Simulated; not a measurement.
# Thickness series of a Os/BeO/Rh junction, part 4 of 5

Aim: the conductance of Os/BeO/Rh junctions as the barrier thickens. The lower electrode is Os hcp(0001), the upper one Rh fcc(111); the barrier is BeO wurtzite(0001) (whole bilayers). In the first transport cell, after relaxation, the nearest pair of electrode and barrier is Os–O at 2.15 Å, along the normal, at the lower face and Rh–Be at 2.46 Å, along the normal, at the upper one. All share a net of side 2.75 Å, which strains the lower electrode by +0.0 %, the upper one by +1.5 % and the barrier by +1.5 %, against typed lattice constants near PBE's. The first steps treat the bulk electrodes alone.

PBE DFT, plane waves, PAW files (the session's first sound run).

So far, transmission at the Fermi level (a spin, zone mean): step 5 (T(E) of the junction) 2.1e-5; step 6 (23 atoms, atomic planes in the barrier 4, gap between the …) 0.00330. Also channels of the lower lead: step 5 1.23.

### 7. Conductance, 27 atoms

Level of this step: PBE DFT, plane waves, PAW files; ballistic transmission by layer matching between semi-infinite leads.

System of this step: Os/BeO/Rh. The cell holds 27 atoms: 11 Os, 4 O, 4 Be and 8 Rh. Cell: a = 2.750 Å, b = 2.750 Å, c = 62.706 Å, α = 90.0°, β = 90.0°, γ = 120.0°. Regions: left electrode, 11 atoms (11 Os); barrier, 8 atoms (4 O and 4 Be); right electrode, 8 atoms (8 Rh). Vacuum lies along c.

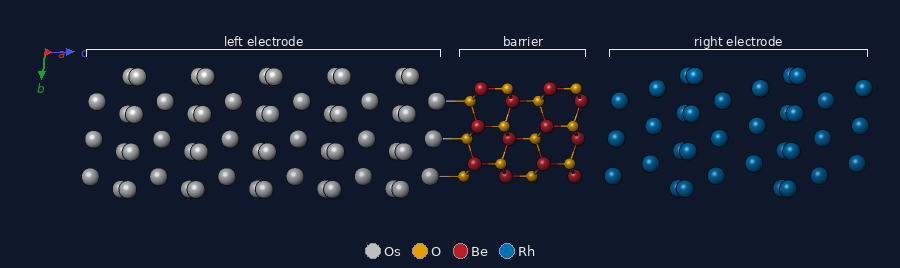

The cell of this step (osmium light grey, oxygen orange, beryllium red, rhodium blue). 1×3×1 cells are drawn. Some periodic images of atoms are drawn too.

Barrier layers are added or taken out in the middle, and the relaxed faces stay.

Contents of input.yaml:

```yaml
crystal:
  lattice:
    - [2.75, 0.0, 0.0]
    - [-1.375, 2.3815698604, 0.0]
    - [0.0, 0.0, 62.7060694067]
  atoms:
    - { symbol: Os, position: [0.33333333, 0.66666667, 0.1116319372] }
    - { symbol: Os, position: [0.0, 0.0, 0.1463365119] }
    - { symbol: Os, position: [0.33333333, 0.66666667, 0.1810410867] }
    - { symbol: Os, position: [0.0, 0.0, 0.2157456614] }
    - { symbol: Os, position: [0.33333333, 0.66666667, 0.2504502362] }
    - { symbol: Os, position: [0.0, 0.0, 0.285154811] }
    - { symbol: Os, position: [0.33333333, 0.66666667, 0.3198593857] }
    - { symbol: Os, position: [0.0, 0.0, 0.3545639605] }
    - { symbol: Os, position: [0.33333333, 0.66666667, 0.3892685352] }
    - { symbol: Os, position: [0.0, 0.0, 0.42397311] }
    - { symbol: Os, position: [0.33333333, 0.66666667, 0.457246151] }
    - { symbol: O, position: [0.33333333, 0.66666667, 0.4915573405] }
    - { symbol: Be, position: [0.66666667, 0.33333333, 0.4992250875] }
    - { symbol: O, position: [0.66666667, 0.33333333, 0.5260421051] }
    - { symbol: Be, position: [0.33333333, 0.66666667, 0.5343502983] }
    - { symbol: O, position: [0.33333333, 0.66666667, 0.5610004147] }
    - { symbol: Be, position: [0.66666667, 0.33333333, 0.5692937494] }
    - { symbol: O, position: [0.66666667, 0.33333333, 0.5960255619] }
    - { symbol: Be, position: [0.33333333, 0.66666667, 0.6043140161] }
    - { symbol: Rh, position: [0.33333333, 0.66666667, 0.643484696] }
    - { symbol: Rh, position: [0.66666667, 0.33333333, 0.6783210264] }
    - { symbol: Rh, position: [0.0, 0.0, 0.7133288658] }
    - { symbol: Rh, position: [0.33333333, 0.66666667, 0.7483367052] }
    - { symbol: Rh, position: [0.66666667, 0.33333333, 0.7833445446] }
    - { symbol: Rh, position: [0.0, 0.0, 0.818352384] }
    - { symbol: Rh, position: [0.33333333, 0.66666667, 0.8533602234] }
    - { symbol: Rh, position: [0.66666667, 0.33333333, 0.8883680628] }
kpoints:
  mp_grid: { grid: [12, 12, 1] }
scf:
  occupations: { method: fermi_dirac, width: 0.1 }
  max_iter: 150
hamiltonian:
  xc: pbe
output:
  transmission:
    kmesh: [30, 30]
    e_range: [-0.26, 0.27]
    de: 0.0375
    leads: [[4, 6], [23, 24]]
```

Run with:

```sh
dft run input.yaml --threads 4 --pin off --max-ram 12288MiB --backend cpu --events-out ev --progress --plain --runs-dir out
```

Numbers of over 12 decimals in the logs are rounded to 6 here.

Log:

```text
[...]
Crystal: 27 atoms, lattice volume = 410.682 Å³
Basis set: ecut = 420 eV, 8039 PW (Γ)
Bands: 207, of which v1, the nominal top of the filled ones, is band 172 counted from 1 (171 counted from 0)
Symmetry: 6 space group operations
[...]
k-points: 19 of 144 (time reversal used)
[...]
SCF iter   1: F=—  HF=-179104.556385 eV  |F-HF|=—  |Δ(HF+E_count)|=         —  Δρ=5.07e-2  dr2=2.96e3  ethr=1.77e-3  ⟨swp⟩=7.1  Hψ=16359  notcnv=0  defer=56
[...]
SCF iter  11: F=-179101.911585 eV  HF=-179101.911585 eV  |F-HF|=7.97e-9  |Δ(HF+E_count)|=   4.28e-9  Δρ=1.17e-6  dr2=1.43e-8  ethr=2.91e-11  ⟨swp⟩=11.1  Hψ=11102  notcnv=0
SCF 1 converged in 11 iterations: F = -179101.911585 eV  dr2 = 1.43e-8
[...]
transmission: 514 of 5096 steps passed
transmission: 1022 of 5096 steps passed
[...]
transmission: 5096 of 5096 steps passed
SCF converged after 11 iterations
Free energy (F): -179101.911585 eV
[...]
Internal energy: -179101.253706 eV  (E = F + TS)
E sigma→0 (E₀):  -179101.582646 eV
Entropy (-TS):   -0.657879 eV (-24.366 meV/atom)
Fermi energy:    15.824118 eV
[...]
--- Band table (eV; the first three rows and the last of 19) ---
  k-point 0: bands = [... 168 lower, 14.8172, 14.8172, 14.8355, 14.8355, 14.9172, 14.9172, 15.0764, 15.0764, ... 31 higher]
  k-point 1: bands = [... 168 lower, 14.6012, 14.6402, 14.6568, 14.7374, 14.8043, 14.8181, 14.9911, 15.0021, ... 31 higher]
  k-point 2: bands = [... 168 lower, 14.4083, 14.4258, 14.4862, 14.5043, 14.5749, 14.7344, 14.7379, 14.8404, ... 31 higher]
  k-point 18: bands = [... 168 lower, 15.9603, 16.0142, 16.1682, 16.1831, 16.2119, 16.3004, 16.7067, 17.0220, ... 31 higher]
--- Transmission ---
  basis      : 55 plane waves across, 56 finite elements along
  points     : 91, standing for a mesh of 30 x 30
[...]
filled         : 15.2 meV under the level at which it is neutral
    channels       : 1.221111e0 a spin
[...]
slowest decay  : 0.0741 /Å at (0.2667, 0.0667)
[...]
filled         : 14.1 meV under the level at which it is neutral
    channels       : 1.766667e0 a spin
[...]
slowest decay  : 0.0404 /Å at (0.4000, 0.2000)
  junction   : crystal 0 to crystal 1, 17.49 to 46.53 Å
    transmission   : 2.735911e-5 a spin
[...]
resistance     : 2.1597e1 Ω µm² beyond half of each lead's own
```

It took 2.3 min on 4 threads of Arm Neoverse V2, shared host; peak memory 2.4 GiB.

Numbers from this step:

| Quantity | Value |
| --- | --- |
| free energy | -179101.9116 eV |
| Fermi energy | 15.82 eV |
| transmission at the Fermi level (a spin, zone mean) | 2.74e-5 |
| potential step in the lower lead | 50.7 meV |
| potential step in the upper lead | 5.9 meV |
| junction conductance | 4.63e10 S/m² |
| error estimates by source, in the log's order | 0.5, 3.4, 42.4, 89.1, 7.5 % |
| resistance-area product beyond the leads | 21.60 Ω um² |

One spin. Table of transmission, zone mean by energy, zero at the Fermi level:

```
energy (eV)  transmission, zone mean
     -0.260                   5.4e-5
     -0.223                   6.8e-5
     -0.185                   7.1e-5
     -0.147                   5.5e-5
     -0.110                   1.2e-4
     -0.072                   3.8e-5
     -0.035                   2.7e-5
      0.003                   2.7e-5
      0.040                   7.1e-5
      0.077                   3.9e-5
      0.115                   2.7e-5
      0.152                   3.3e-5
      0.190                   2.4e-5
      0.228                   2.6e-5
      0.265                   2.8e-5
```

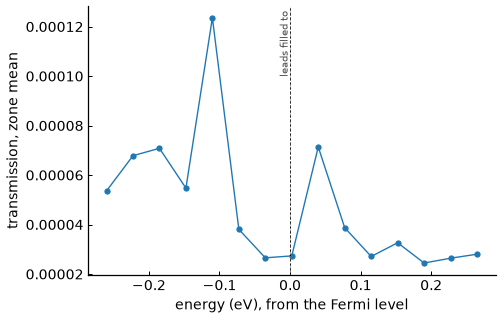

Transmission, zone mean, plotted against energy.

One spin. Table of open channels, zone mean by energy, zero at the Fermi level:

```
energy (eV)  lower lead  upper lead
     -0.260        1.28        1.71
     -0.223        1.26        1.72
     -0.185        1.20        1.75
     -0.147        1.21        1.77
     -0.110        1.21        1.79
     -0.072        1.19        1.75
     -0.035        1.20        1.75
      0.003        1.22        1.77
      0.040        1.19        1.81
      0.077        1.19        1.83
      0.115        1.15        1.87
      0.152        1.18        1.91
      0.190        1.27        1.95
      0.228        1.23        1.98
      0.265        1.19        1.97
```

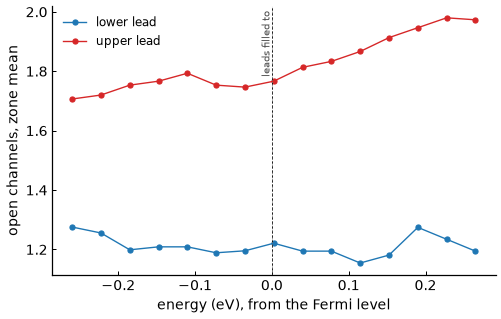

Open channels, zone mean against energy.

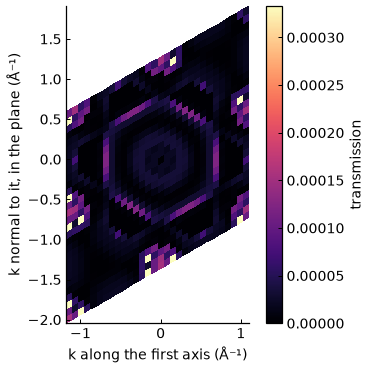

Transmission over k1 and k2. At 0.0025 eV from the Fermi level.

G = 4.6e10 S/m² (1/G = 21.6 Ω µm²), 0.0088 times the step before of this kind. The largest error estimate is 89 %, from the leads' potential steps. In the worse lead the potential repeats within 51 meV, which the program flags as too much for a lead, so G carries that doubt.

### 8. Conductance on a fine mesh, atomic planes in the barrier 12, gap between the electrodes 16.07 Å

System of this step: Os/BeO/Rh. The cell holds 31 atoms: 11 Os, 6 O, 6 Be and 8 Rh. Its edges and angles: a = 2.750 Å, b = 2.750 Å, c = 67.094 Å, α = 90.0°, β = 90.0°, γ = 120.0°. Regions: left electrode, 11 atoms (11 Os); barrier, 12 atoms (6 O and 6 Be); right electrode, 8 atoms (8 Rh). Vacuum lies along c.

Barrier layers are added or taken out in the middle, and the relaxed faces stay.

Contents of input.yaml:

```yaml
crystal:
  lattice:
    - [2.75, 0.0, 0.0]
    - [-1.375, 2.3815698604, 0.0]
    - [0.0, 0.0, 67.0944569104]
  atoms:
    - { symbol: Os, position: [0.33333333, 0.66666667, 0.1043305263] }
    - { symbol: Os, position: [0.0, 0.0, 0.1367652098] }
    - { symbol: Os, position: [0.33333333, 0.66666667, 0.1691998933] }
    - { symbol: Os, position: [0.0, 0.0, 0.2016345767] }
    - { symbol: Os, position: [0.33333333, 0.66666667, 0.2340692602] }
    - { symbol: Os, position: [0.0, 0.0, 0.2665039437] }
    - { symbol: Os, position: [0.33333333, 0.66666667, 0.2989386272] }
    - { symbol: Os, position: [0.0, 0.0, 0.3313733107] }
    - { symbol: Os, position: [0.33333333, 0.66666667, 0.3638079942] }
    - { symbol: Os, position: [0.0, 0.0, 0.3962426777] }
    - { symbol: Os, position: [0.33333333, 0.66666667, 0.4273394585] }
    - { symbol: O, position: [0.33333333, 0.66666667, 0.4594064865] }
    - { symbol: Be, position: [0.66666667, 0.33333333, 0.4665727159] }
    - { symbol: O, position: [0.66666667, 0.33333333, 0.4916357367] }
    - { symbol: Be, position: [0.33333333, 0.66666667, 0.4994005233] }
    - { symbol: O, position: [0.33333333, 0.66666667, 0.5243075593] }
    - { symbol: Be, position: [0.66666667, 0.33333333, 0.5320584592] }
    - { symbol: O, position: [0.66666667, 0.33333333, 0.5570418478] }
    - { symbol: Be, position: [0.33333333, 0.66666667, 0.5648066344] }
    - { symbol: O, position: [0.33333333, 0.66666667, 0.5897136704] }
    - { symbol: Be, position: [0.66666667, 0.33333333, 0.5974645703] }
    - { symbol: O, position: [0.66666667, 0.33333333, 0.6224479589] }
    - { symbol: Be, position: [0.33333333, 0.66666667, 0.6301942976] }
    - { symbol: Rh, position: [0.33333333, 0.66666667, 0.6668029756] }
    - { symbol: Rh, position: [0.66666667, 0.33333333, 0.6993607971] }
    - { symbol: Rh, position: [0.0, 0.0, 0.7320789099] }
    - { symbol: Rh, position: [0.33333333, 0.66666667, 0.7647970227] }
    - { symbol: Rh, position: [0.66666667, 0.33333333, 0.7975151354] }
    - { symbol: Rh, position: [0.0, 0.0, 0.8302332482] }
    - { symbol: Rh, position: [0.33333333, 0.66666667, 0.862951361] }
    - { symbol: Rh, position: [0.66666667, 0.33333333, 0.8956694737] }
kpoints:
  mp_grid: { grid: [12, 12, 1] }
scf:
  occupations: { method: fermi_dirac, width: 0.1 }
  max_iter: 150
hamiltonian:
  xc: pbe
output:
  transmission:
    kmesh: [30, 30]
    e_range: [-0.26, 0.27]
    de: 0.0375
    leads: [[4, 6], [27, 28]]
```

Log:

```text
[...]
Crystal: 31 atoms, lattice volume = 439.423 Å³
Basis set: ecut = 420 eV, 8583 PW (Γ)
Bands: 216, of which v1, the nominal top of the filled ones, is band 180 counted from 1 (179 counted from 0)
Symmetry: 6 space group operations
[...]
k-points: 19 of 144 (time reversal used)
[...]
channels       : 1.221111e0 a spin
[...]
slowest decay  : 0.0740 /Å at (0.2667, 0.0667)
[...]
filled         : 14.1 meV under the level at which it is neutral
    channels       : 1.766667e0 a spin
[...]
slowest decay  : 0.0404 /Å at (0.4000, 0.2000)
  junction   : crystal 0 to crystal 1, 17.49 to 50.92 Å
    transmission   : 1.052385e-7 a spin
[...]
resistance     : 6.1214e3 Ω µm² beyond half of each lead's own
[key lines of the parts left out:]
SCF converged after 11 iterations
Free energy (F): -180428.301758 eV
Fermi energy:    15.353070 eV
```

Run time: 2.6 min. Hardware: 4 threads; peak memory 2.8 GiB.

G = 1.6e8 S/m² (1/G = 6121 Ω µm²), 0.0035 times the step before of this kind. The largest error estimate is 66 %, from the leads' potential steps. In the worse lead the potential repeats within 51 meV, which the program flags as too much for a lead, so G carries that doubt.

### 9. Comparing the runs

Times are for 4 threads of Arm Neoverse V2, shared host. The runs compared:

```
no.  gap between the electrodes (Å)  junction conductance (S/m²)  resistance-area product beyond the leads (Ω um²)     time  memory (GiB)
  1                            7.29                      5.28e12                                            0.1888    2 min           2.2
  2                           11.68                      4.63e10                                             21.60  2.3 min           2.4
  3                           16.07                       1.63e8                                              6121  2.6 min           2.8
```

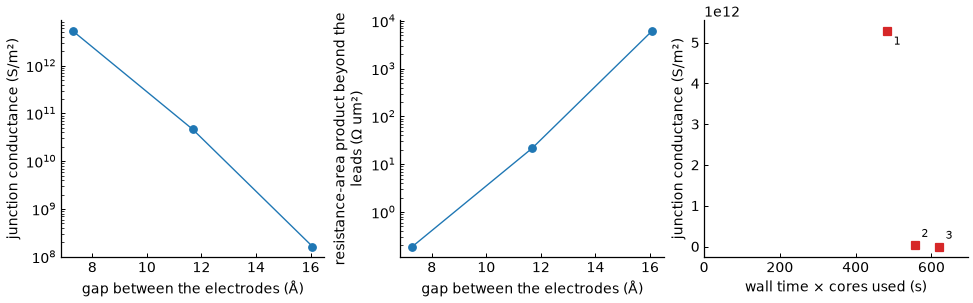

The series as plots; the last panel sets the first result against cost, with the runs numbered as in the table.

The runs together. Transmission, zone mean against energy, zero at the Fermi level:

```
energy (eV)     7.29   11.68   16.07
     -0.260  0.00721  5.4e-5  2.0e-7
     -0.223   0.0102  6.8e-5  2.1e-7
     -0.185   0.0107  7.1e-5  2.1e-7
     -0.147  0.00662  5.5e-5  1.6e-7
     -0.110   0.0100  1.2e-4  2.2e-7
     -0.072  0.00458  3.8e-5  1.5e-7
     -0.035  0.00320  2.7e-5  1.2e-7
      0.003  0.00330  2.7e-5  1.1e-7
      0.040  0.00756  7.1e-5  2.0e-7
      0.077  0.00347  3.9e-5  1.6e-7
      0.115  0.00304  2.7e-5  1.2e-7
      0.152  0.00341  3.3e-5  1.7e-7
      0.190  0.00330  2.4e-5  1.1e-7
      0.228  0.00318  2.6e-5  1.1e-7
      0.265  0.00316  2.8e-5  1.3e-7
```

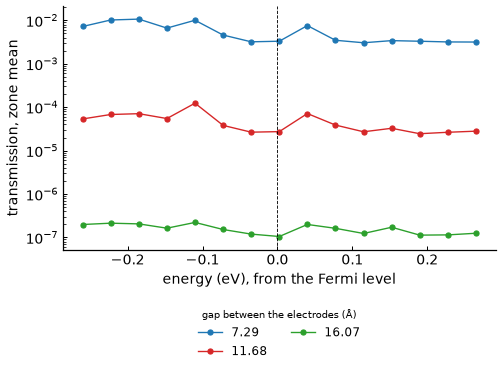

Transmission, zone mean, plotted against energy.

### 10. Fit against thickness

This step: Fit of the logarithm of the conductance against the barrier's thickness, from PBE DFT, plane waves, PAW files.

No new run: the logarithm is fitted against the thickness.

Numbers from this step:

```yaml
decay_constant_of_the_conductance: 1.18 Å⁻¹
r_m_s_misfit_of_ln_g: 0.21
```

From the end points alone, β = ln(5.28e+12 / 1.63e+08) / 8.78 Å = 10.38 / 8.78 Å = 1.18 Å⁻¹. One end point carries an error estimate of 94 %; a factor of 1.9 on it would move β by 0.08 Å⁻¹.

(Continued in part 5 of 5.)

[Logs are printed without paths, hosts, clocks, repeated set-up lines and the standing remarks that a program may print on its own settings, such as how far it seeks lower states.]

[Hosts, paths, dates, database ids (printed as entryN), source tags and the programs' standing remarks are cut or masked in the printed files.]
